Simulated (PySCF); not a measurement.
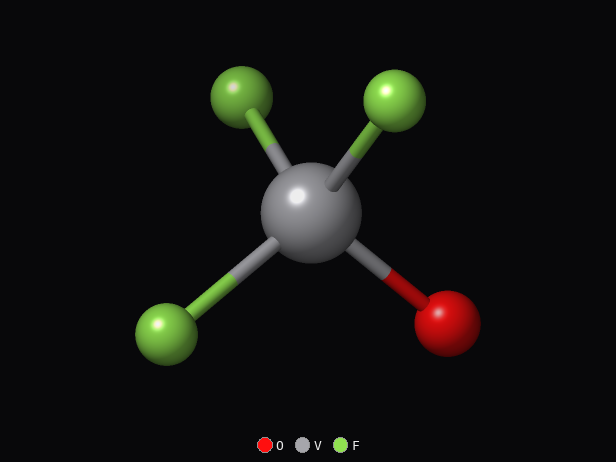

The species is neutral and a spin singlet. The computed structure is the end point of a GFN2-xTB optimisation. No frequency run is at hand to confirm it as a minimum. Method: ωB97X-D/def2-SVPD, gas phase (PySCF 2.14.0). Excitations: vertical, linear response.

Q: What is the dipole moment?

A: 0.85 D.

Q: What is the LUMO energy (Kohn–Sham orbital)?

A: −1.44 eV.

Q: Give the mean static polarisability at this level.

A: 32.4 bohr³.

Q: What is the HOMO energy (Kohn–Sham orbital)?

A: −13.18 eV.

The geometry is semi-empirical. Around V such bond lengths and angles can be off by a tenth of an ångström or more and by several degrees, and values that hang on the shape move with them.

The TDDFT wB97X-D/def2-SVPD run behind this (5 atoms in its input) took 14 s of wall time on one thread (processor not recorded).
